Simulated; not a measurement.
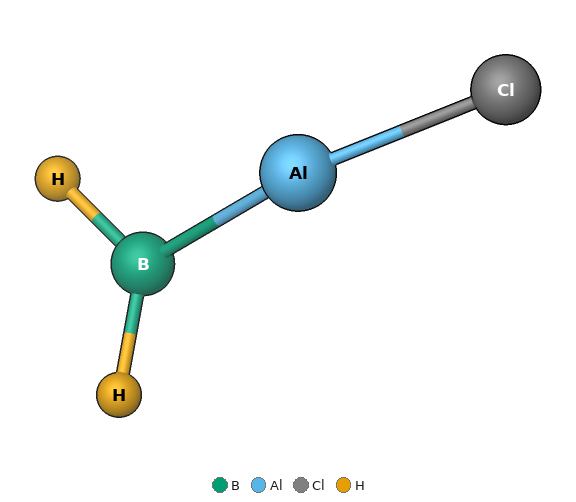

Charge 0, doublet. Computed geometry: PBE-D4/def2-SVP optimisation. No frequency run is at hand to confirm it as a minimum. Properties computed with UKS PBE-D4/def2-SVP.

### Give the dipole moment at this level.

1.15 D.

### Estimate the ⟨S²⟩ of the determinant.

0.754.

Run time: the run behind this (5 atoms in its input) took 15 s of wall time on 2 threads of Arm Neoverse V1. The host was shared with other jobs. The program was a development build.
